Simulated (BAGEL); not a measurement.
# MgBrCl (SMILES [Cl][Mg][Br]) at HF/cc-pVTZ (density fitting with qzvpp-jkfit)

Aim: the vertical singlet–triplet gap of MgBrCl at HF/cc-pVTZ (density fitting with qzvpp-jkfit), from 2 runs. 

Program for the calculation: BAGEL 1.2.2.

5 further runs of the same task are left out: 5 that didn't finish. Runs told in other sessions of the task aren't counted.

## 1. The structure to begin with

MgBrCl: 3 atoms, total charge 0, spin state singlet. SMILES: `[Cl][Mg][Br]`. Geometry: relaxed at PBE0-D4/def2-TZVP.

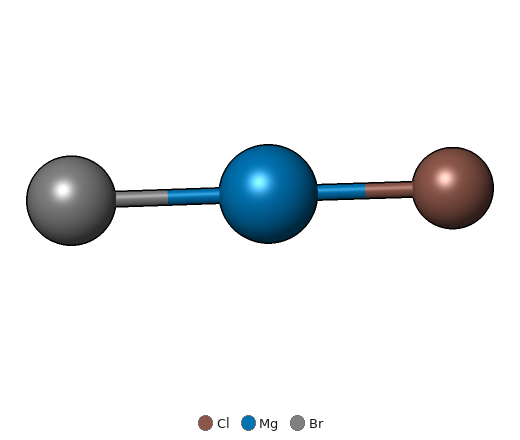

Viewed from a chosen angle; chlorine brown, magnesium blue, bromine grey.

## 2. The energy at HF/cc-pVTZ (density fitting with qzvpp-jkfit)

Input file job.json:

```json
{ "bagel": [

{
  "title": "molecule",
  "basis": "cc-pvtz.json",
  "df_basis": "qzvpp-jkfit",
  "angstrom": "true",
  "geometry": [
    { "atom": "Cl", "xyz": [       0.860600,       1.907700,       0.671400 ] },
    { "atom": "Mg", "xyz": [       0.013600,       0.022500,       0.010200 ] },
    { "atom": "Br", "xyz": [      -0.885000,      -1.995100,      -0.694800 ] }
  ]
},

{ "title": "hf" },

{ "title": "print", "file": "orbitals.molden", "orbitals": "true" }

]}
```

The basis set cc-pVTZ is read from a file made from the Basis Set Exchange's data (not shown).

Command:

```console
$ BAGEL_NUM_THREADS=1 BAGEL job.json > job.out
```

Output:

```text
* using 1 threads per process

  ===============================================================
  ===============================================================

  *** Geometry ***

  { "atom" : "Cl", "xyz" : [      1.626298,      3.605031,      1.268762 ] },
  { "atom" : "Mg", "xyz" : [      0.025700,      0.042519,      0.019275 ] },
  { "atom" : "Br", "xyz" : [     -1.672408,     -3.770193,     -1.312982 ] },

  Number of auxiliary basis functions:      506

  Since a DF basis is specified, we compute 2- and 3-index integrals:
    o Being stored without compression. Storage requirement is 0.050 GB

  Number of basis functions:      111
  Number of electrons      :       64

    * METHOD: MOLECULE                             0.29

  *** RHF ***

  === Nuclear Repulsion ===
   215.7628514398

      * DIIS with orbital gradients will be used.

  === RHF iteration (cc-pvtz.json) ===
      0      -3231.71361713          0.00819691           0.12
      1      -3231.76146162          0.00348968           0.12
      2      -3231.77019201          0.00053394           0.12
      3      -3231.77052678          0.00012651           0.12
      4      -3231.77054972          0.00003993           0.12
      5      -3231.77055197          0.00001036           0.12
      6      -3231.77055214          0.00000246           0.12
      7      -3231.77055214          0.00000080           0.12
      8      -3231.77055214          0.00000024           0.12
      9      -3231.77055214          0.00000007           0.12
     10      -3231.77055214          0.00000002           0.12
     11      -3231.77055214          0.00000001           0.12
    * SCF iteration converged.

    * Permanent dipole moment:
           (    0.019925,     0.027457,     0.012168) a.u.

    * METHOD: HF                                   1.70

    * METHOD: PRINT                                0.02

  ===============================================================
```

Run time: 2.1 s. Hardware: 1 thread of Arm Neoverse V2, shared host; peak memory 0.16 GiB.

## 3. The triplet at the same level

Input file hf.json:

```json
{ "bagel": [

{
  "title": "molecule",
  "basis": "cc-pvtz.json",
  "df_basis": "qzvpp-jkfit",
  "angstrom": "true",
  "geometry": [
    { "atom": "Cl", "xyz": [    0.860600,    1.907700,    0.671400 ] },
    { "atom": "Mg", "xyz": [    0.013600,    0.022500,    0.010200 ] },
    { "atom": "Br", "xyz": [   -0.885000,   -1.995100,   -0.694800 ] }
  ]
},
{ "title": "uhf", "nopen": 2 },
{ "title": "print", "file": "orbitals.molden", "orbitals": "true" }

]}
```

The basis set cc-pVTZ is read from a file made from the Basis Set Exchange's data (not shown).

Command:

```console
$ BAGEL_NUM_THREADS=1 BAGEL hf.json > hf.out
```

Output:

```text
* using 1 threads per process

  ===============================================================
  ===============================================================

  *** Geometry ***

  { "atom" : "Cl", "xyz" : [      1.626298,      3.605031,      1.268762 ] },
  { "atom" : "Mg", "xyz" : [      0.025700,      0.042519,      0.019275 ] },
  { "atom" : "Br", "xyz" : [     -1.672408,     -3.770193,     -1.312982 ] },

  Number of auxiliary basis functions:      506

  Since a DF basis is specified, we compute 2- and 3-index integrals:
    o Being stored without compression. Storage requirement is 0.050 GB

  Number of basis functions:      111
  Number of electrons      :       64

    * METHOD: MOLECULE                             0.29

  *** Open-shell HF ***

  === Nuclear Repulsion ===
   215.7628514398

      * DIIS with orbital gradients will be used.

  === UHF iteration (cc-pvtz.json) ===
      0      -3231.50838822          0.01397316           0.24
      1      -3231.56691104          0.00541204           0.24
      2      -3231.57493169          0.00220180           0.25
      3      -3231.57632791          0.00040706           0.24
      4      -3231.57658782          0.00009273           0.24
      5      -3231.57660023          0.00003266           0.24
      6      -3231.57660482          0.00001146           0.25
      7      -3231.57660534          0.00000655           0.25
      8      -3231.57660550          0.00000456           0.25
      9      -3231.57660557          0.00000387           0.24
     10      -3231.57660564          0.00000301           0.25
     11      -3231.57660571          0.00000215           0.25
     12      -3231.57660573          0.00000157           0.25
     13      -3231.57660574          0.00000120           0.25
     14      -3231.57660575          0.00000064           0.24
     15      -3231.57660576          0.00000024           0.24
     16      -3231.57660576          0.00000008           0.24
     17      -3231.57660576          0.00000004           0.24
     18      -3231.57660576          0.00000002           0.24
     19      -3231.57660576          0.00000001           0.24
    * SCF iteration converged.

    * S^2 (UHF) is 2.0109

    * Permanent dipole moment:
           (    1.052691,     2.411356,     0.835472) a.u.

    * METHOD: UHF                                  5.13

    * METHOD: PRINT                                0.02

  ===============================================================
```

Run time: 5.7 s. Hardware: 1 thread of Arm Neoverse V2, shared host; peak memory 0.17 GiB.

## 4. Results

At HF/cc-pVTZ (density fitting with qzvpp-jkfit):

| quantity | value |
| --- | --- |
| singlet: total energy | -3231.77055 Eh |
| singlet: dipole moment | 0.09 D |
| singlet: HOMO energy | -11.39 eV |
| singlet: LUMO energy | 0.49 eV |
| singlet: HOMO–LUMO gap | 11.88 eV |
| triplet: total energy | -3231.57661 Eh |
| triplet: dipole moment | 7.02 D |
| triplet: ⟨S²⟩ | 2.011 |
| vertical energy of the triplet above the singlet | 5.278 eV |

**Reading.** At this shape the triplet lies 5.28 eV (122 kcal/mol) above the singlet.
